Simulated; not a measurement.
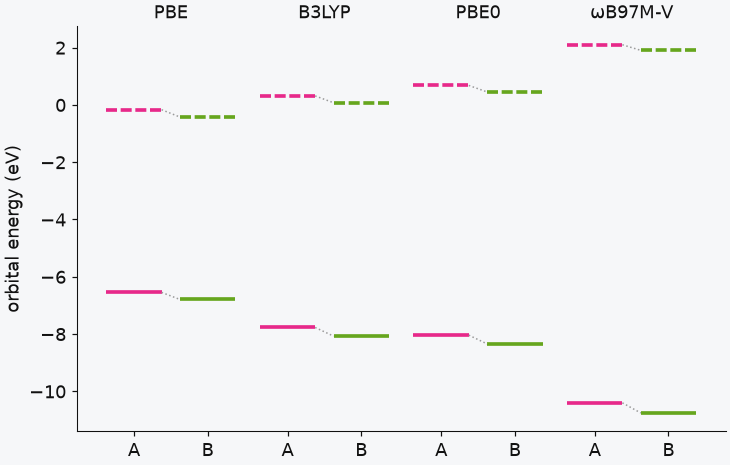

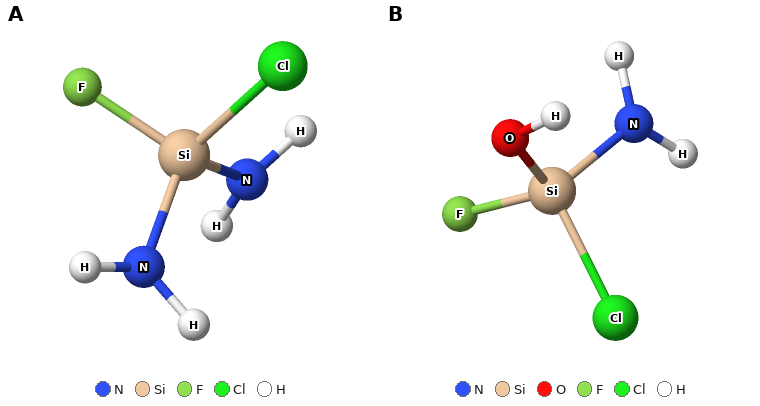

One change: A, SiN₂H₄ClF (SMILES N[Si](N)(F)Cl), becomes B, SiNH₃OClF (SMILES N[Si@@](O)(F)Cl). NH₂ on Si is replaced by OH. HOMO (solid) and LUMO (dashed) computed in def2-TZVPP at PBE0-D4/def2-TZVP geometries, both minima by their frequencies, gas phase. Empty levels above zero depend strongly on the basis.

What does the change do to HOMO and LUMO?

Answer. PBE: the HOMO falls by 0.25 eV, the LUMO falls by 0.26 eV, and the separation goes from 6.38 to 6.37 eV. B3LYP: the HOMO falls by 0.30 eV, the LUMO falls by 0.24 eV, and the separation goes from 8.08 to 8.15 eV. PBE0: the HOMO falls by 0.31 eV, the LUMO falls by 0.23 eV, and the separation goes from 8.72 to 8.80 eV. ωB97M-V: the HOMO falls by 0.35 eV, the LUMO falls by 0.20 eV, and the separation goes from 12.50 to 12.66 eV.

Do the functionals agree on the effect?

Answer. They agree on the direction for both levels; the HOMO shift lies between −0.35 and −0.25 eV and the LUMO shift between −0.26 and −0.20 eV, while the separations themselves differ by up to 6.3 eV between functionals.
